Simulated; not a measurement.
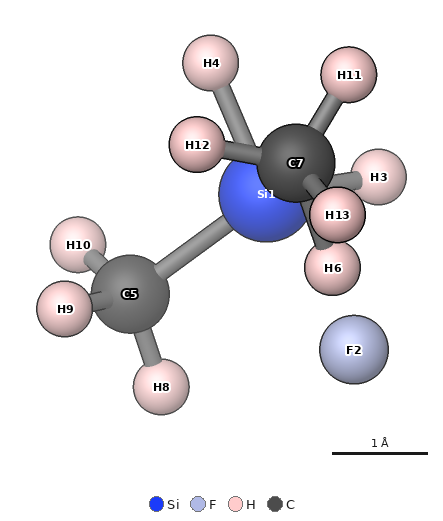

Figure 1. The structure (ball-and-stick view, seen at a tilt; atoms are numbered from 1 in the order of the input).

**C2H9FSi: a changed input and its effect**

System: C2H9FSi.
Method of the first run: RKS BHLYP-D4/def2-TZVPP.

The geometry comes from this level: PBE0-D4/def2-TZVP. Text and figures count atoms from 1; the logs count them from 0 in places.

### Input, the first run
```yaml
crystal:
  periodic: [false, false, false]
  atoms:
    - {symbol: Si, position_ang: [-0.266587, -0.301698, -0.612365]}
    - {symbol: F, position_ang: [1.709177, -0.106736, -0.502438]}
    - {symbol: H, position_ang: [-0.059258, -0.511929, -2.062609]}
    - {symbol: H, position_ang: [-1.716827, 0.090547, -0.555011]}
    - {symbol: C, position_ang: [-0.175259, -1.735158, 0.571208]}
    - {symbol: H, position_ang: [1.049204, 0.854598, -0.162761]}
    - {symbol: C, position_ang: [0.065544, 1.678106, 0.118076]}
    - {symbol: H, position_ang: [0.732058, -2.320786, 0.429555]}
    - {symbol: H, position_ang: [-0.184768, -1.369102, 1.601877]}
    - {symbol: H, position_ang: [-1.055003, -2.370975, 0.443706]}
    - {symbol: H, position_ang: [-0.485295, 2.196165, -0.665410]}
    - {symbol: H, position_ang: [-0.538681, 1.582876, 1.019114]}
    - {symbol: H, position_ang: [0.925997, 2.314093, 0.377058]}
basis:
  gaussian: {orbitals: def2-TZVPP}
hamiltonian: {xc: {name: BHLYP}, dispersion: d4}
```

Launched with:
```bash
dft run in.yaml --threads 4 --pin off --events-out ev --progress --plain --max-ram 9574MiB
```

Hardware: 4 threads of Intel Xeon @ 2.50GHz, 180 GiB of memory available, shared host.

### Output (the first run)
```
Functional definition: BHLYP
  parameter a = 0.5
  exchange = (1 - a)*b88_x + a*exact_x
  correlation = lyp_c
1458 factors; their error is unknown
mean field evaluation 1: about -12807.5991 eV, gradient 5.6e1 eV
mean field evaluation 2: about -12809.2272 eV, gradient 4.9e1 eV
mean field evaluation 4: about -12813.9729 eV, gradient 2.5e0 eV
mean field evaluation 8: about -12813.9812 eV, gradient 5.9e-2 eV
mean field evaluation 16: about -12814.0495 eV, gradient 3.7e-5 eV
mean field -12814.04952739 eV, -470.9076344568 hartree, gradient 3.7e-5 eV, S^2 0.000000; 0 other end points of the search recorded, 0 dependent functions left out
reference -12814.04971442 eV, -470.9076413303 hartree; 22, 22 occupied and 239, 239 virtual orbitals, 1458 factors
Total energy: -12814.30591984 eV, -470.9170567056 hartree
```

The input of the second run differs as follows (lines with − go, lines with + come):
```diff
-    - {symbol: Si, position_ang: [-0.266587, -0.301698, -0.612365]}
-    - {symbol: F, position_ang: [1.709177, -0.106736, -0.502438]}
-    - {symbol: H, position_ang: [-0.059258, -0.511929, -2.062609]}
-    - {symbol: H, position_ang: [-1.716827, 0.090547, -0.555011]}
-    - {symbol: C, position_ang: [-0.175259, -1.735158, 0.571208]}
-    - {symbol: H, position_ang: [1.049204, 0.854598, -0.162761]}
-    - {symbol: C, position_ang: [0.065544, 1.678106, 0.118076]}
-    - {symbol: H, position_ang: [0.732058, -2.320786, 0.429555]}
-    - {symbol: H, position_ang: [-0.184768, -1.369102, 1.601877]}
-    - {symbol: H, position_ang: [-1.055003, -2.370975, 0.443706]}
-    - {symbol: H, position_ang: [-0.485295, 2.196165, -0.665410]}
-    - {symbol: H, position_ang: [-0.538681, 1.582876, 1.019114]}
-    - {symbol: H, position_ang: [0.925997, 2.314093, 0.377058]}
+    - {symbol: Si, position_ang: [-0.038626, -1.160502, -1.291428]}
+    - {symbol: F, position_ang: [1.400251, -0.460397, -1.422802]}
+    - {symbol: H, position_ang: [-0.035932, -2.334967, -2.200349]}
+    - {symbol: H, position_ang: [-1.052447, -0.176826, -1.748318]}
+    - {symbol: C, position_ang: [-0.320888, -1.664902, 0.468870]}
+    - {symbol: H, position_ang: [1.016353, 1.724787, 0.155186]}
+    - {symbol: C, position_ang: [0.241570, 2.221405, 0.738563]}
+    - {symbol: H, position_ang: [0.445044, -2.368435, 0.802861]}
+    - {symbol: H, position_ang: [-0.307002, -0.796894, 1.131307]}
+    - {symbol: H, position_ang: [-1.295072, -2.152685, 0.565913]}
+    - {symbol: H, position_ang: [-0.737994, 1.985629, 0.322143]}
+    - {symbol: H, position_ang: [0.289231, 1.884314, 1.774154]}
+    - {symbol: H, position_ang: [0.395810, 3.299475, 0.703900]}
```

Predict how the results change.

With the same method and basis, the second run lies 78.3 kcal/mol lower.

### Output (the second run)
```
Functional definition: BHLYP
  parameter a = 0.5
  exchange = (1 - a)*b88_x + a*exact_x
  correlation = lyp_c
1458 factors; their error is unknown
mean field evaluation 1: about -12810.3120 eV, gradient 6.0e1 eV
mean field evaluation 2: about -12811.9898 eV, gradient 5.2e1 eV
mean field evaluation 4: about -12817.4200 eV, gradient 2.0e0 eV
mean field evaluation 8: about -12817.4258 eV, gradient 7.2e-2 eV
mean field evaluation 16: about -12817.4934 eV, gradient 4.3e-5 eV
mean field -12817.49338569 eV, -471.0341939151 hartree, gradient 4.3e-5 eV, S^2 0.000000; 0 other end points of the search recorded, 0 dependent functions left out
reference -12817.49359004 eV, -471.0342014246 hartree; 22, 22 occupied and 239, 239 virtual orbitals, 1458 factors
Total energy: -12817.70184922 eV, -471.0418548084 hartree
```

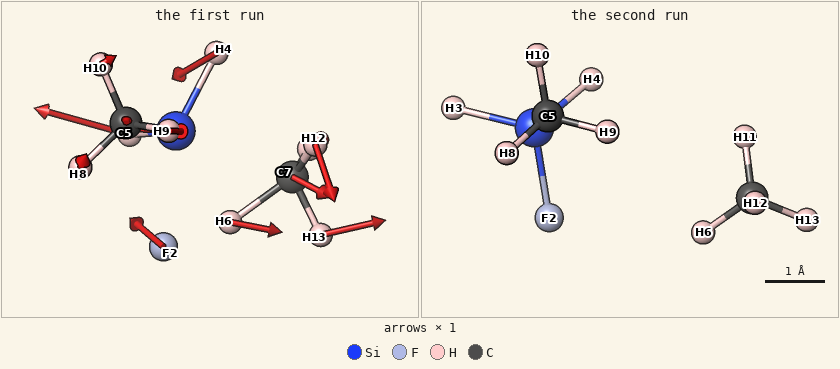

Figure 2. The two input geometries at one scale (ball-and-stick view, seen at a tilt). The red arrows on the first give the shifts of the atoms after the best rigid fit, at true length. An H atom moves most after the best rigid fit: 1.78 Å. Largest moves by element: H 1.78 Å, F 1.11 Å, Si 1.10 Å, C 0.87 Å. Among the contacts that change: F–Si 1.988 → 1.606 Å, C–H 1.313 → 1.090 Å, H–Si 1.503 → 1.485 Å, C–H 1.101 → 1.090 Å.

### The two runs side by side

```tsv
quantity	the first run	the second run
outcome	converged	converged
total energy (hartree)	−470.917057	−471.041855
basis functions	261	261
wall time (shared host)	5.5 s	4.2 s
```
